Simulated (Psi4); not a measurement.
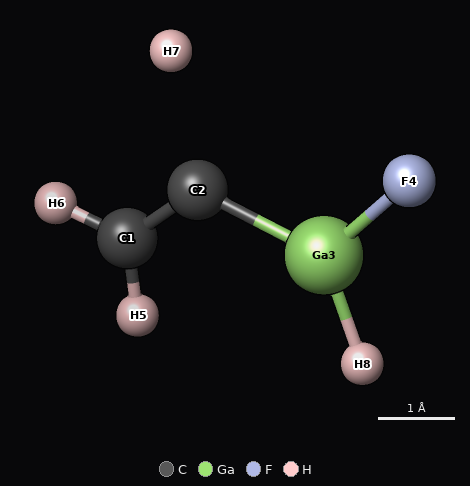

Fig. 1: The structure as given in the input (ball-and-stick view, seen at a tilt; atoms are numbered from 1 in the order of the input). Sticks mark near contacts.

# Single-point calculation, with input and output: C$_{2}$H$_{4}$FGa

C$_{2}$H$_{4}$FGa, computed with MP2/def2-SVP, RHF (Psi4 1.11).

Input file (c2h4fga.py)
```python
import psi4

psi4.set_memory(1600000000)
psi4.set_num_threads(1)
psi4.set_output_file('psi4.out', False)

with open('c2h4fga.xyz') as f:
    atoms = ''.join(f.readlines()[2:])
mol = psi4.geometry('0 1\n' + atoms + 'symmetry c1')

psi4.set_options({
    'basis': 'def2-SVP',
    'reference': 'rhf',
    'num_frozen_docc': 12,
})

E = psi4.energy("mp2")
print(f'total energy {E:.8f} hartree = {E * 27.211386:.5f} eV')
for k, v in sorted(psi4.core.scalar_variables().items()):
    print(f'{k:45s} {v:18.10f}')
```

File c2h4fga.xyz
```
8
C2H4FGa
C     -1.548871     0.687312     0.170742
C     -0.369171     0.081412     0.044842
Ga    -0.230071    -1.848288     0.102242
F      1.398729    -2.494188    -0.089758
H     -2.473871     0.132412     0.309942
H     -1.652871     1.769712     0.141442
H      1.232300     1.179600    -0.202300
H     -1.338671    -2.924788     0.291842
```

Run on 1 thread of AMD EPYC (Zen 3), 32 GiB of memory available, shared host.

Command:
```bash
python c2h4fga.py
```

What the program printed
```
Psi4 1.11 release

    SCF Algorithm Type (re)set to DF.

   => Loading Basis Set <=

    Name: DEF2-SVP
    Role: ORBITAL
    Keyword: BASIS

         ---------------------------------------------------------
                                   SCF
                              RHF Reference
                        1 Threads,   1525 MiB Core
         ---------------------------------------------------------

  ==> Geometry <==

    Molecular point group: c1
    Full point group: C1

    Geometry (in Angstrom), charge = 0, multiplicity = 1:

       Center              X                  Y                   Z               Mass
    ------------   -----------------  -----------------  -----------------  -----------------
         C           -1.405997817620     2.113698552884     0.097662129790    12.000000000000
         C           -0.226297817620     1.507798552884    -0.028237870210    12.000000000000
         GA          -0.087197817620    -0.421901447116     0.029162129790    68.925573500000
         F            1.541602182380    -1.067801447116    -0.162837870210    18.998403162730
         H           -2.330997817620     1.558798552884     0.236862129790     1.007825032230
         H           -1.509997817620     3.196098552884     0.068362129790     1.007825032230
         H            1.375173182380     2.605986552884    -0.275379870210     1.007825032230
         H           -1.195797817620    -1.498401447116     0.218762129790     1.007825032230

  Running in c1 symmetry.

  Rotational constants: A =      0.51621  B =      0.09062  C =      0.07709 [cm^-1]
  Rotational constants: A =  15475.56576  B =   2716.73971  C =   2311.04703 [MHz]
  Nuclear repulsion =  243.488236848481336

  Charge       = 0
  Multiplicity = 1
  Electrons    = 56
  Nalpha       = 28
  Nbeta        = 28

  ==> Algorithm <==

  SCF Algorithm Type is DF.
  DIIS enabled.
  MOM disabled.
  Fractional occupation disabled.
  Guess Type is SAD.
  Energy threshold   = 1.00e-08
  Density threshold  = 1.00e-08
  Integral threshold = 1.00e-12

  ==> Primary Basis <==

  Basis Set: DEF2-SVP
    Blend: DEF2-SVP
    Number of shells: 42
    Number of basis functions: 94
    Number of Cartesian functions: 100
    Spherical Harmonics?: true
    Max angular momentum: 2

   => Loading Basis Set <=

    Name: (DEF2-SVP AUX)
    Role: JKFIT
    Keyword: DF_BASIS_SCF

  ==> Integral Setup <==

  DFHelper Memory: AOs need 0.040 GiB; user supplied 1.118 GiB.
  SCF_SUBTYPE=INCORE selected. In-core MEM_DF algorithm will be used.
  Using in-core AOs.

  ==> MemDFJK: Density-Fitted J/K Matrices <==

    J tasked:                   Yes
    K tasked:                   Yes
    wK tasked:                   No
    Memory [MiB]:              1144
    Algorithm:                 Core
    Schwarz Cutoff:           1E-12
    Mask sparsity (%):       4.8665
    Fitting Condition:        1E-10

   => Auxiliary Basis Set <=

  Basis Set: (DEF2-SVP AUX)
    Blend: DEF2-UNIVERSAL-JKFIT
    Number of shells: 159
    Number of basis functions: 565
    Number of Cartesian functions: 722
    Spherical Harmonics?: true
    Max angular momentum: 5

  Minimum eigenvalue in the overlap matrix is 3.1346244577E-03.
  Reciprocal condition number of the overlap matrix is 6.2399705607E-04.
    Using symmetric orthogonalization.

  ==> Pre-Iterations <==

  SCF Guess: Superposition of Atomic Densities via on-the-fly atomic UHF (no occupation information).

   -------------------------
    Irrep   Nso     Nmo
   -------------------------
     A         94      94
   -------------------------
    Total      94      94
   -------------------------

  ==> Iterations <==

                           Total Energy        Delta E     RMS |[F,P]|

   @DF-RHF iter SAD: -2095.13912468831404   -2.09514e+03   0.00000e+00
   @DF-RHF iter   1: -2098.85908040288587   -3.71996e+00   2.37475e-02 DIIS/ADIIS
   @DF-RHF iter   2: -2099.20740498320401   -3.48325e-01   2.51382e-02 DIIS/ADIIS
   @DF-RHF iter   3: -2100.22606488672136   -1.01866e+00   1.24791e-03 DIIS/ADIIS
   @DF-RHF iter   4: -2100.23300675778364   -6.94187e-03   2.87560e-04 DIIS/ADIIS
   @DF-RHF iter   5: -2100.23350780230885   -5.01045e-04   1.14961e-04 DIIS/ADIIS
   @DF-RHF iter   6: -2100.23361042262377   -1.02620e-04   2.67644e-05 DIIS
   @DF-RHF iter   7: -2100.23361880513403   -8.38251e-06   9.04301e-06 DIIS
   @DF-RHF iter   8: -2100.23361990699505   -1.10186e-06   3.33103e-06 DIIS
   @DF-RHF iter   9: -2100.23362003951888   -1.32524e-07   9.88578e-07 DIIS
   @DF-RHF iter  10: -2100.23362005522131   -1.57024e-08   2.95827e-07 DIIS
   @DF-RHF iter  11: -2100.23362005667332   -1.45201e-09   1.92189e-07 DIIS
   @DF-RHF iter  12: -2100.23362005698618   -3.12866e-10   2.95920e-08 DIIS
   @DF-RHF iter  13: -2100.23362005699892   -1.27329e-11   5.71641e-09 DIIS
  Energy and wave function converged.

  ==> Post-Iterations <==

    Orbital Energies [Eh]
    ---------------------

    Doubly Occupied:

       1A   -378.813258     2A    -48.181701     3A    -42.524397
       4A    -42.520574     5A    -42.520007     6A    -26.214352
       7A    -11.302045     8A    -11.278434     9A     -6.425162
      10A     -4.524834    11A     -4.518533    12A     -4.516724
      13A     -1.475285    14A     -1.234418    15A     -1.234168
      16A     -1.229648    17A     -1.228840    18A     -1.222520
      19A     -1.040201    20A     -0.758681    21A     -0.655654
      22A     -0.626906    23A     -0.590792    24A     -0.581075
      25A     -0.540582    26A     -0.492601    27A     -0.414465
      28A     -0.368228

    Virtual:

      29A      0.047537    30A      0.058160    31A      0.133577
      32A      0.149067    33A      0.154548    34A      0.215617
      35A      0.244668    36A      0.260603    37A      0.283610
      38A      0.415849    39A      0.437452    40A      0.471182
      41A      0.493937    42A      0.536199    43A      0.569630
      44A      0.576890    45A      0.618167    46A      0.646994
      47A      0.690781    48A      0.722032    49A      0.725608
      50A      0.789098    51A      0.818569    52A      0.852529
      53A      0.890642    54A      0.901424    55A      0.977040
      56A      1.083053    57A      1.116165    58A      1.199704
      59A      1.427092    60A      1.573375    61A      1.614347
      62A      1.626468    63A      1.656041    64A      1.722913
      65A      1.792012    66A      1.822728    67A      1.838583
      68A      1.901117    69A      1.927075    70A      1.967225
      71A      2.027129    72A      2.035849    73A      2.073090
      74A      2.085965    75A      2.134229    76A      2.183050
      77A      2.261822    78A      2.366738    79A      2.397278
      80A      2.398005    81A      2.506590    82A      2.542868
      83A      2.593170    84A      2.733189    85A      2.758267
      86A      2.793703    87A      3.098254    88A      3.214957
      89A      3.413893    90A      3.530157    91A      3.537804
      92A      3.558272    93A      3.620064    94A      3.930088

    Final Occupation by Irrep:
              A
    DOCC [    28 ]
    NA   [    28 ]
    NB   [    28 ]

  @DF-RHF Final Energy: -2100.23362005699892

   => Energetics <=

    Nuclear Repulsion Energy =            243.4882368484813355
    One-Electron Energy =               -3413.3755485772271641
    Two-Electron Energy =                1069.6536916717468557
    Total Energy =                      -2100.2336200569989160

Computation Completed

Properties will be evaluated at   0.000000,   0.000000,   0.000000 [a0]

Properties computed using the SCF density matrix

 Multipole Moments:

 ------------------------------------------------------------------------------------
     Multipole            Electronic (a.u.)      Nuclear  (a.u.)        Total (a.u.)
 ------------------------------------------------------------------------------------

 L = 1.  Multiply by 2.5417464519 to convert [e a0] to [Debye]
 Dipole X            :          2.8470165           -4.3163363           -1.4693197
 Dipole Y            :         -8.8586403            9.2640175            0.4053772
 Dipole Z            :         -0.0188527            0.1958461            0.1769934
 Magnitude           :                                                    1.5344569

 ------------------------------------------------------------------------------------

	total time  =          2 seconds =       0.03 minutes

  //>>>>>>>>>>>>>>>>>>>>>>>>>>>>>>>>>>>//
  //               DFMP2               //
  //<<<<<<<<<<<<<<<<<<<<<<<<<<<<<<<<<<<//

   => Loading Basis Set <=

    Name: (DEF2-SVP AUX)
    Role: RIFIT
    Keyword: DF_BASIS_MP2

	 --------------------------------------------------------
	                          DF-MP2
	      2nd-Order Density-Fitted Moller-Plesset Theory
	              RMP2 Wavefunction,   1 Threads

	 --------------------------------------------------------

   => Auxiliary Basis Set <=

  Basis Set: (DEF2-SVP AUX)
    Blend: DEF2-SVP-RI
    Number of shells: 105
    Number of basis functions: 327
    Number of Cartesian functions: 389
    Spherical Harmonics?: true
    Max angular momentum: 4

	 --------------------------------------------------------
	                 NBF =    94, NAUX =   327
	 --------------------------------------------------------
	   CLASS    FOCC     OCC    AOCC    AVIR     VIR    FVIR
	   PAIRS      12      28      16      66      66       0
	 --------------------------------------------------------

	-----------------------------------------------------------
	 ==================> DF-MP2 Energies <====================
	-----------------------------------------------------------
	 Reference Energy          =   -2100.2336200569989160 [Eh]
	 Singles Energy            =      -0.0000000000000000 [Eh]
	 Same-Spin Energy          =      -0.1813773799105909 [Eh]
	 Opposite-Spin Energy      =      -0.4964092512948242 [Eh]
	 Correlation Energy        =      -0.6777866312054150 [Eh]
	 Total Energy              =   -2100.9114066882043517 [Eh]
	-----------------------------------------------------------
	 ================> DF-SCS-MP2 Energies <==================
	-----------------------------------------------------------
	 SCS Same-Spin Scale       =       0.3333333333333333 [-]
	 SCS Opposite-Spin Scale   =       1.2000000000000000 [-]
	 SCS Same-Spin Energy      =      -0.0604591266368636 [Eh]
	 SCS Opposite-Spin Energy  =      -0.5956911015537890 [Eh]
	 SCS Correlation Energy    =      -0.6561502281906526 [Eh]
	 SCS Total Energy          =   -2100.8897702851895701 [Eh]
	-----------------------------------------------------------

	total time  =          0 seconds =       0.00 minutes
```

Standard output
```
total energy -2100.91140669 hartree = -57168.71124 eV
CURRENT CORRELATION ENERGY                         -0.6777866312
CURRENT ENERGY                                  -2100.9114066882
CURRENT REFERENCE ENERGY                        -2100.2336200570
CUSTOM SCS-MP2 CORRELATION ENERGY                  -0.6561502282
CUSTOM SCS-MP2 TOTAL ENERGY                     -2100.8897702852
DD SOLVATION ENERGY                                 0.0000000000
HF KINETIC ENERGY                                2099.1743405420
HF POTENTIAL ENERGY                             -4199.4079605990
HF TOTAL ENERGY                                 -2100.2336200570
HF VIRIAL RATIO                                     2.0005046172
MP2 CORRELATION ENERGY                             -0.6777866312
MP2 DOUBLES ENERGY                                 -0.6777866312
MP2 OPPOSITE-SPIN CORRELATION ENERGY               -0.4964092513
MP2 SAME-SPIN CORRELATION ENERGY                   -0.1813773799
MP2 SINGLES ENERGY                                 -0.0000000000
MP2 TOTAL ENERGY                                -2100.9114066882
NUCLEAR REPULSION ENERGY                          243.4882368485
ONE-ELECTRON ENERGY                             -3413.3755485772
PCM POLARIZATION ENERGY                             0.0000000000
PE ENERGY                                           0.0000000000
SCF ITERATION ENERGY                            -2100.2336200570
SCF ITERATIONS                                     13.0000000000
SCF TOTAL ENERGY                                -2100.2336200570
SCS-MP2 CORRELATION ENERGY                         -0.6561502282
SCS-MP2 TOTAL ENERGY                            -2100.8897702852
TWO-ELECTRON ENERGY                              1069.6536916717
```

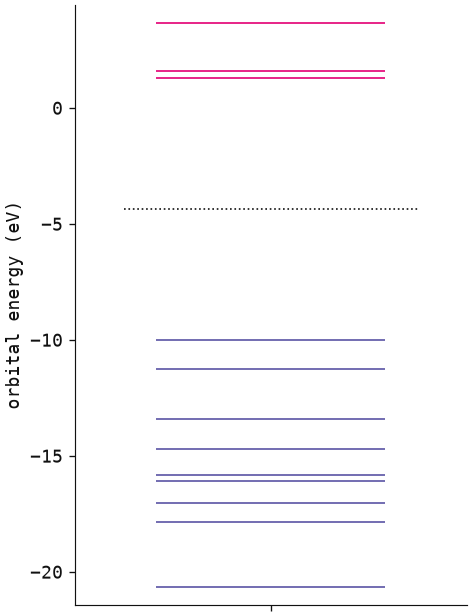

Fig. 2: Orbital energies near the frontier (SCF reference); the dotted line parts filled from empty levels, and levels within 0.02 eV of each other stand side by side. Highest filled −10.02 eV, lowest empty 1.29 eV, 11.31 eV apart.

Key numbers

```csv
quantity,value
outcome,converged
total energy,−2100.911407 hartree
SCF energy,−2100.233620 hartree
MP2 energy,−2100.911407 hartree
correlation energy,−0.677787 hartree
basis functions,94
HOMO of the SCF reference,−10.02 eV
LUMO of the SCF reference,1.29 eV
wall time,3.3 s
peak memory,0.24 GiB
```
